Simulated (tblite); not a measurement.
## Run report: C₂H₅Ga, frequency calculation

C₂H₅Ga (GaH2(vinyl)), computed with GFN1-xTB, R-SCC (tblite 0.8.0).

The geometry was optimised with GFN1-xTB.

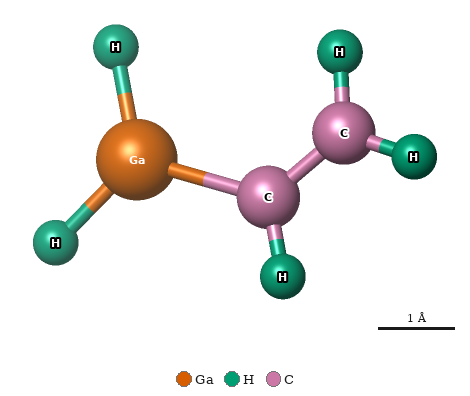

The structure as given in the input (ball-and-stick view, seen at an oblique angle). Sticks mark near contacts. Bond lengths as drawn: C–C 1.34 Å, C–Ga 2.00 Å, C–H 1.09 to 1.10 Å and Ga–H 1.56 Å.

### The input (run.py)
```python
import json
import numpy as np
from tblite.interface import Calculator
from tblite.interface import symbols_to_numbers
from ase.data import atomic_masses

symbols = list(map(str, np.loadtxt("input.xyz", skiprows=2, usecols=0, dtype=str, ndmin=1)))
numbers = np.array(symbols_to_numbers(symbols))
positions = np.loadtxt("input.xyz", skiprows=2, usecols=(1, 2, 3), ndmin=2) / 0.52917721

tb = Calculator("GFN1-xTB", numbers, positions, charge=0, uhf=0)
tb.set("verbosity", 0)
tb.set("accuracy", 0.01)
sp = tb.singlepoint()
h = 0.005  # bohr
n = positions.size
H, D = np.zeros((n, n)), np.zeros((n, 3))
for a in range(n):
    g, d = [], []
    for sign in (1, -1):
        x = positions.ravel().copy()
        x[a] += sign * h
        tb.update(x.reshape(-1, 3))
        y = tb.singlepoint()
        g.append(y.get('gradient').ravel())
        d.append(y.get('dipole'))
    H[a], D[a] = (g[0] - g[1]) / (2 * h), (d[0] - d[1]) / (2 * h)
mass = np.repeat(atomic_masses[numbers], 3)
H = (H + H.T) / 2 / np.sqrt(np.outer(mass, mass))
# project out translations and rotations
com = positions - atomic_masses[numbers] @ positions / atomic_masses[numbers].sum()
T = [np.tile(v, len(numbers)) for v in np.eye(3)] + [np.cross(com, v).ravel() for v in np.eye(3)]
U, sv, _ = np.linalg.svd((np.array(T) * np.sqrt(mass)).T)
Q = U[:, (sv > 1e-3 * sv.max()).sum():]
w, V = np.linalg.eigh(Q.T @ H @ Q)
freq = np.sign(w) * np.sqrt(np.abs(w)) * 5140.487
inten = (((Q @ V).T / np.sqrt(mass)) @ D) ** 2
inten = inten.sum(axis=1) * 974.88
print(f"E = {sp.get('energy'):.8f} Eh, max gradient {np.abs(sp.get('gradient')).max():.2e} Eh/bohr")
print("mode   frequency/cm^-1   IR/(km/mol)")
for i, (v, s) in enumerate(zip(freq, inten), 1):
    print(f"{i:4d} {v:14.2f} {s:14.3f}")
zpe = freq[freq > 0].sum() / 2 / 219474.63
print(f"imaginary modes: {(freq < -10).sum()}, zero-point energy {zpe:.6f} Eh = {zpe * 627.5095:.4f} kcal/mol")
out = {k: np.asarray(sp.get(k)).tolist() for k in ("energy", "gradient", "charges", "dipole", "orbital-energies", "orbital-occupations")}
out.update(symbols=symbols, positions=(positions * 0.529177210903).tolist(), frequencies=freq.tolist(), intensities=inten.tolist(), zpe=zpe)
json.dump(out, open("results.json", "w"))
```

### File input.xyz
```
8
start geometry
Ga     0.892199     1.222577    -0.361760
H      2.094863     1.471325    -1.318533
H      0.341915     2.384506     0.516358
C      0.052155    -0.593573    -0.257827
C     -0.970747    -0.927640     0.534912
H      0.433715    -1.409856    -0.883682
H     -1.447845    -0.219130     1.208616
H     -1.396264    -1.928208     0.561926
```

Run as:
```bash
python run.py
```

### What the program printed
```
E = -8.18576778 Eh, max gradient 2.37e-05 Eh/bohr
mode   frequency/cm^-1   IR/(km/mol)
   1          93.55          0.084
   2         203.19          1.367
   3         339.56          4.949
   4         443.28        139.208
   5         517.91        329.039
   6         542.34        143.355
   7         748.28        450.755
   8         910.07         23.424
   9         979.62         20.732
  10        1040.25         12.357
  11        1259.09          8.936
  12        1396.54         11.338
  13        1628.18          9.376
  14        1901.00        736.547
  15        1906.16        376.180
  16        2954.48         49.535
  17        3035.47         40.118
  18        3064.73         47.869
imaginary modes: 0, zero-point energy 0.052315 Eh = 32.8283 kcal/mol
```

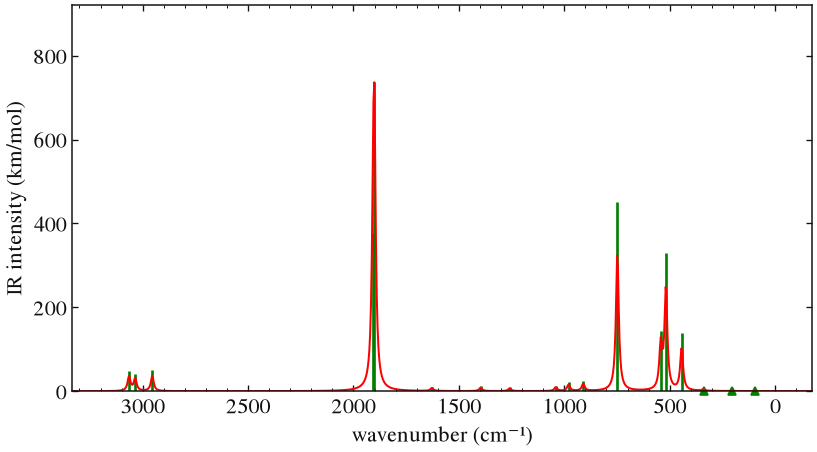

Harmonic infrared spectrum, unscaled: sticks (degenerate modes added up, dark ones marked on the axis) with a Lorentzian envelope of 16 cm⁻¹ full width, scaled to the tallest stick. 18 modes from 94 to 3065 cm⁻¹, none imaginary. The strongest line is at 1901 cm⁻¹ (737 km/mol).

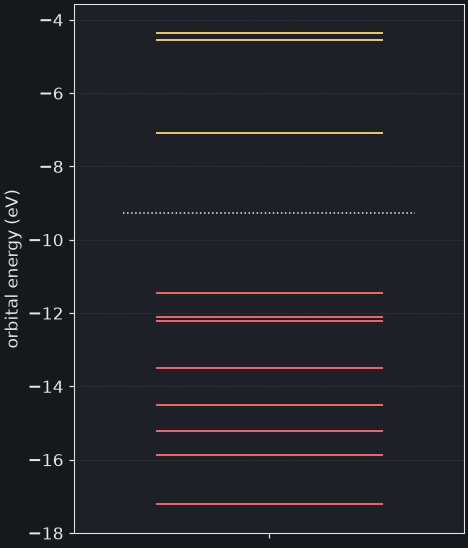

Orbital energies near the frontier; the dotted line parts filled from empty levels, and levels within 0.02 eV of each other stand side by side. Highest filled −11.46 eV, lowest empty −7.09 eV, 4.37 eV apart.

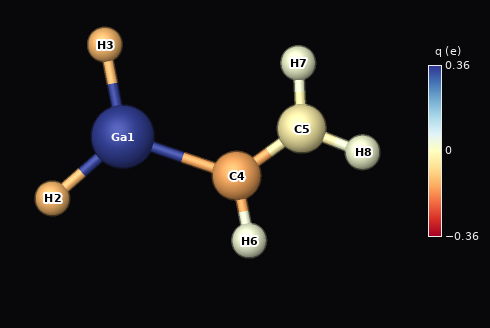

Mulliken charges, as the colour of each atom (ball-and-stick view, seen on its broad side; atoms are numbered from 1 in the order of the input). By element: Ga +0.34, H −0.12 to +0.03 and C −0.15 to −0.03 e.

### Key numbers

- outcome: converged
- total energy: −8.185768 hartree
- basis functions: 27
- largest force: 0.002 eV/Å
- HOMO: −11.46 eV
- LUMO: −7.09 eV
- zero-point energy: 0.052315 hartree
- dipole moment: 0.61 D
- wavenumbers, lowest and highest: 94 and 3065 cm⁻¹
- hardware: 1 thread of Intel Xeon @ 2.70GHz, 189 GiB of memory available, shared host
- peak memory: 0.069 GiB

Cost: the tblite run behind this (8 atoms in its input) took 0.35 s of wall time on one thread of Intel Xeon at 2.7 GHz. The machine was shared with other jobs, which can slow a run.
